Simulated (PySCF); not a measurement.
# NMR shielding calculation, with input and output: C3H4N2O

- system: C3H4N2O (2-cyanoacetamide), SMILES N#CCC(N)=O
- method: GIAO LDA/6-311+G(2d,p) NMR shielding, non-relativistic, gas phase (PySCF 2.14.0)

The geometry comes from this level: GFN2-xTB. It belongs to a series of runs on one base structure; here: LDA/6-311+G(2d,p); guess atom. Figures and captions count atoms from 1; the log counts them from 0 in places.

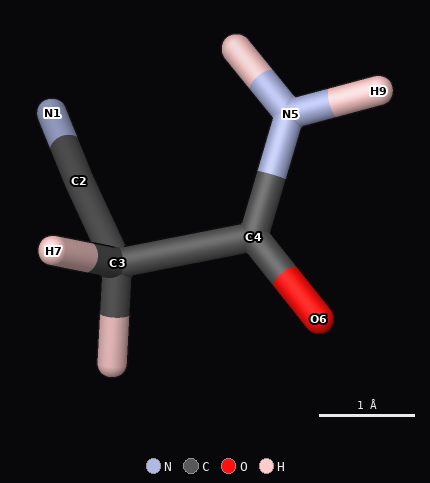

*The structure as given in the input (stick view, seen at a tilt; atoms are numbered from 1 in the order of the input).*

Bond lengths as drawn: C–C 1.43 to 1.54 Å, C–H 1.09 Å, C–N 1.14 to 1.35 Å, C–O 1.20 Å and H–N 1.01 Å.

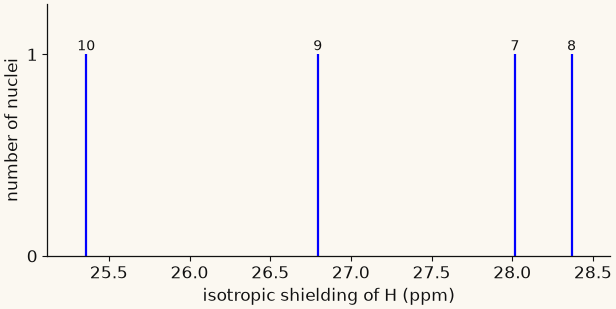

*Isotropic shieldings of the hydrogen nuclei in this fixed geometry, labelled by atom number; shielding grows to the right, so chemical shift grows to the left.*

The least shielded is H10 (25.4 ppm), the most shielded H8 (28.4 ppm).

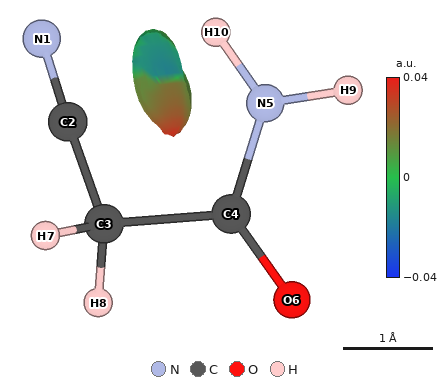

*Non-covalent interaction (NCI) plot: the surface where the reduced density gradient is 0.6, for densities under 0.05 a.u., coloured by sign(λ₂)ρ; seen at a tilt.*

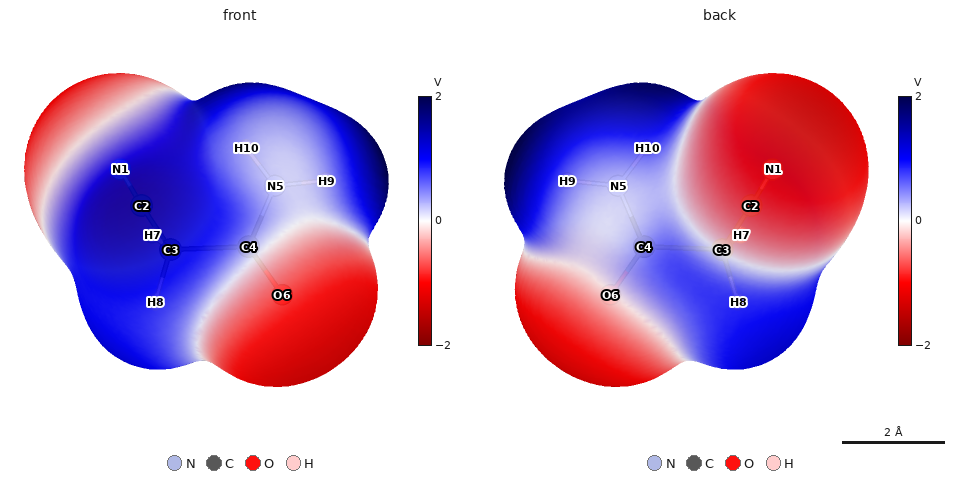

*The electrostatic potential painted on the density surface at 0.001 e/bohr³, seen at a tilt and from behind; red is negative and blue positive.*

Its dipole moment is 1.85 D.

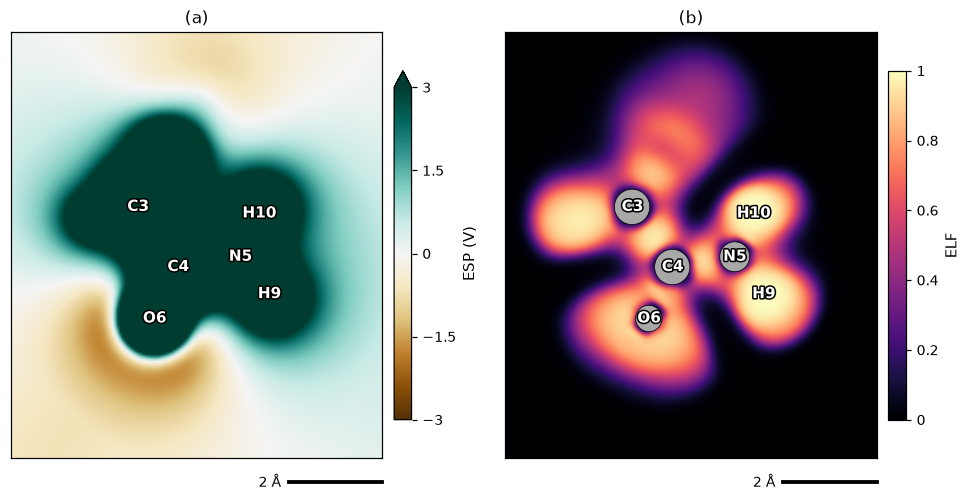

*(a) electrostatic potential; (b) ELF on the plane of atoms C3, C4 and O6. Grey discs, where drawn, cover atomic cores.*

C–O (1.20 Å): the ELF peaks at about 0.90 between the atoms; a double or triple bond.

These pictures come from the run below.

## Input file
```
{"job": {"kind": "nmr", "xc": "LDA", "basis": "6-311+G(2d,p)", "pop": false, "scf": {"guess": "atom"}}, "charge": 0, "multiplicity": 1}
N      1.521683    -0.203972     2.045166
C      1.238412     0.105953     0.980979
C      0.835819     0.476920    -0.344745
C     -0.487140    -0.182806    -0.774979
N     -1.352465    -0.403446     0.234268
O     -0.726199    -0.430217    -1.929576
H      0.698623     1.561771    -0.391989
H      1.609239     0.197474    -1.064029
H     -2.229854    -0.850851     0.024532
H     -1.099234    -0.266173     1.197845
```

The first line tells a small driver script what to run in PySCF; the rest is the geometry in Å.

Launch command:
```bash
OMP_NUM_THREADS=1 python <driver script> task.json out
```

## Log
```
final grid: 88304 points
cycle   1  E = -298.5260689345  dE =  1.576e+00  |g| = 1.604e+00  |ddm| = 3.948e+00
cycle   2  E = -297.3804006539  dE =  1.146e+00  |g| = 2.687e+00  |ddm| = 3.968e+01
cycle   3  E = -298.9085137382  dE = -1.528e+00  |g| = 9.069e-01  |ddm| = 3.943e+01
cycle   4  E = -299.0603873204  dE = -1.519e-01  |g| = 2.789e-01  |ddm| = 6.875e-01
cycle   5  E = -299.0701467029  dE = -9.759e-03  |g| = 1.813e-01  |ddm| = 4.360e-01
cycle   6  E = -299.0762815285  dE = -6.135e-03  |g| = 6.556e-02  |ddm| = 1.603e-01
cycle   7  E = -299.0770680519  dE = -7.865e-04  |g| = 2.233e-02  |ddm| = 5.614e-02
cycle   8  E = -299.0771715726  dE = -1.035e-04  |g| = 5.622e-03  |ddm| = 2.261e-02
cycle   9  E = -299.0771778735  dE = -6.301e-06  |g| = 1.553e-03  |ddm| = 5.655e-03
cycle  10  E = -299.0771784480  dE = -5.745e-07  |g| = 4.201e-04  |ddm| = 1.993e-03
cycle  11  E = -299.0771784809  dE = -3.286e-08  |g| = 1.453e-04  |ddm| = 5.101e-04
cycle  12  E = -299.0771784852  dE = -4.336e-09  |g| = 4.937e-05  |ddm| = 1.735e-04
cycle  13  E = -299.0771784856  dE = -4.192e-10  |g| = 2.545e-05  |ddm| = 6.772e-05
converged SCF energy = -299.0771784856

GIAO shielding tensors (ppm)
atom      isotropic    diamagn.    paramagn.     s11        s22        s33       span
  0 N      -36.636     320.592    -357.228   -197.913   -187.358    275.362    473.275
  1 C       60.963     270.698    -209.735    -54.477    -47.425    284.790    339.268
  2 C      159.094     238.946     -79.851    135.172    158.579    183.533     48.361
  3 C       20.169     249.382    -229.213    -70.825     43.637     87.696    158.521
  4 N      142.728     322.056    -179.329     44.764    161.637    221.782    177.019
  5 O      -89.018     389.860    -478.878   -380.963   -184.925    298.833    679.796
  6 H       28.017      27.551       0.466     24.875     27.129     32.047      7.171
  7 H       28.368      27.309       1.059     24.302     28.169     32.632      8.330
  8 H       26.795      30.322      -3.527     22.972     23.999     33.413     10.441
  9 H       25.360      33.156      -7.796     20.109     27.075     28.897      8.788
```

## Key numbers

| quantity | value |
| --- | --- |
| outcome | converged |
| total energy | −299.077178 hartree |
| HOMO | −6.74 eV |
| LUMO | −1.52 eV |
| dipole moment | 1.85 D |
| isotropic shielding, N | −36.6 to 142.7 ppm |
| isotropic shielding, C | 20.2 to 159.1 ppm |
| isotropic shielding, O | −89.0 ppm |
| isotropic shielding, H | 25.4 to 28.4 ppm |
| hardware | 1 CPU thread, shared host |
| wall time | 31 s |
| peak memory | 0.64 GiB |

## Remarks

Settings chosen away from the usual ones: LDA/6-311+G(2d,p); guess atom.

Hardware: one thread of Arm Neoverse N1. The machine was shared with other jobs.
